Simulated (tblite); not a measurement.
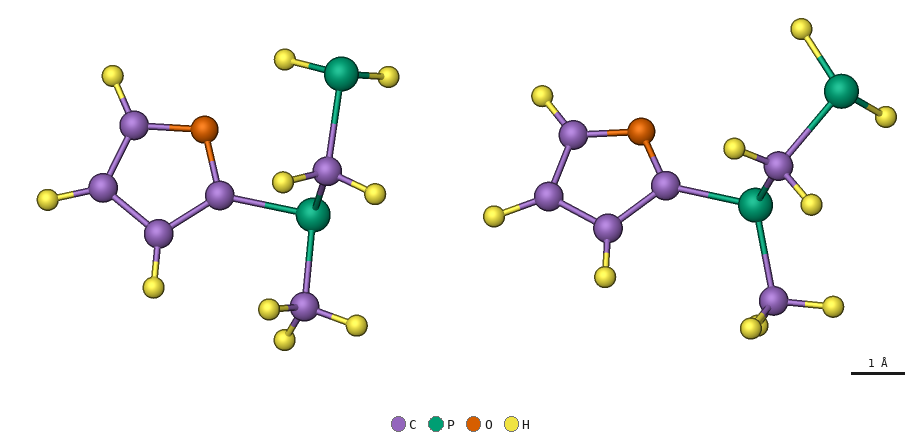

Two geometries of C6H10OP2, drawn at one scale. One is the start of a relaxation, the other its converged end. Style: ball-and-stick. Shown at a tilt.

Theory: GFN2-xTB geometry optimisation, gas phase (tblite). 

Which geometry has the lower energy?

Answer. The left one is the relaxed one. After 124 geometry steps the energy has fallen by 44.9 kcal/mol. The atom that moves furthest after the best rigid fit is an H atom (1.29 Å). Largest moves by element: H 1.29 Å, P 0.83 Å, C 0.54 Å, O 0.51 Å. Near-neighbour distances that change, for instance: H–P 1.469 → 1.391 Å, C–P 1.820 → 1.873 Å, C–H 1.135 → 1.088 Å, C–O 1.314 → 1.353 Å. Among the angles between lasting bonds that change: H–P–H 109.1° → 91.7°, C–P–C 114.6° → 98.1°, P–C–O 130.3° → 115.3°.
